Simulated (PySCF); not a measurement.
# C6H5F2 (SMILES F[C]1C=CC=C(F)C1) (doublet): what the fields show

```xyz
13

F    -1.6305   -2.0879    0.2028
C    -0.7282   -1.0860    0.1146
C     0.5934   -1.3401    0.2615
C     1.5274   -0.2967    0.1686
C     1.0881    1.0132   -0.0784
C    -0.2325    1.2725   -0.2259
F    -0.6593    2.5321   -0.4651
C    -1.3167    0.2560   -0.1460
H     0.9211   -2.3503    0.4498
H     2.5768   -0.5008    0.2863
H     1.7983    1.8215   -0.1534
H    -2.0369    0.5215    0.6451
H    -1.9054    0.2456   -1.0777
```

Geometry: GFN2-xTB.

The calculation used UKS B3LYP, pcH-1 on C F H, non-relativistic, mean-field spin-orbit, GIAO (PySCF).

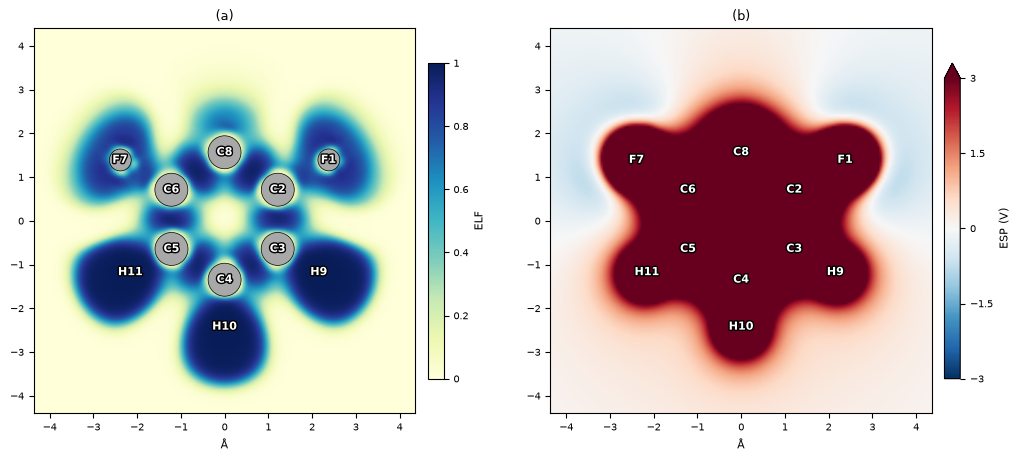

Figure 1. (a) electron localisation function; (b) electrostatic potential on the plane of atoms C6, C5 and H11. Grey discs cover the atomic cores in the ELF map.

Question: What does the map show?

Answer: The plane passes through F, C and H nuclei.
C–F (1.35 Å): the ELF peaks at about 0.85 between the atoms: a polar covalent bond.
C–C (1.35 Å): the ELF peaks at about 0.95 between the atoms: a covalent bond.
C–H (1.08 Å): the ELF climbs to about 1 towards the hydrogen, as it does in any bond to H (an ordinary covalent bond to hydrogen).
C–C (1.40 Å): the ELF peaks at about 0.95 between the atoms, as expected for a covalent bond.
C–C (1.49 Å): the ELF peaks at about 0.95 between the atoms: a covalent bond.
The ELF also peaks beside F7 and F1, away from the bonds: non-bonding electrons, paired or unpaired.
In this plane, outside the dense part of the molecule, the potential is most negative (−0.7 V) near F1 and F7.

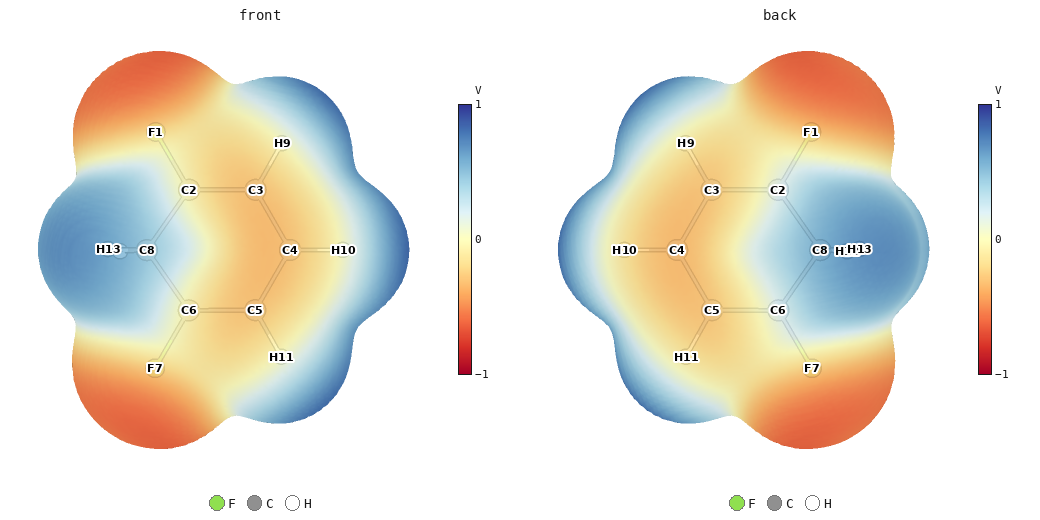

Figure 2. The electrostatic potential painted on the density surface at 0.001 e/bohr³, seen from the front and from behind; the colour scale runs from red (negative) to blue (positive).

Question: Which sites attract a positive test charge, and which a negative one?

Answer: A positive charge is drawn to the negative regions and a negative charge to the positive ones. The most negative region (about −0.6 V) lies over F1 and F7, the most positive (about +0.8 V) over H9, H10 and H11.

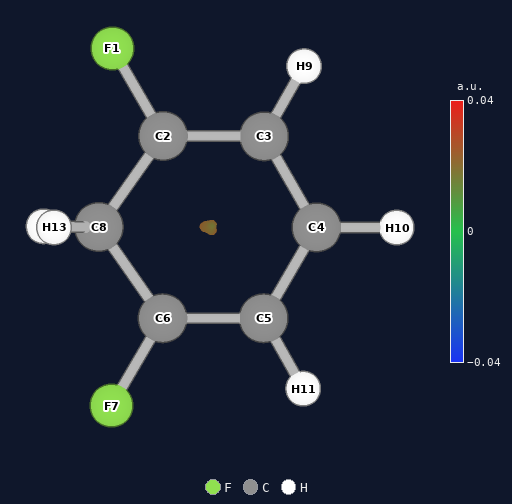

Figure 3. Non-covalent interaction (NCI) plot: the surface where the reduced density gradient is 0.4, for densities under 0.05 a.u., coloured by sign(λ₂)ρ; seen across its widest extent.

Question: What holds or crowds the atoms apart from the covalent bonds?

Answer: Inside the ring or cage of C2, C3, C4, C5, C6 and C8: steric crowding (red).

Run time: the PySCF run behind this (13 atoms in its input) took 52 s of wall time on one thread of Arm Neoverse V1, with a peak memory of 0.92 GiB. The host was shared with other jobs.
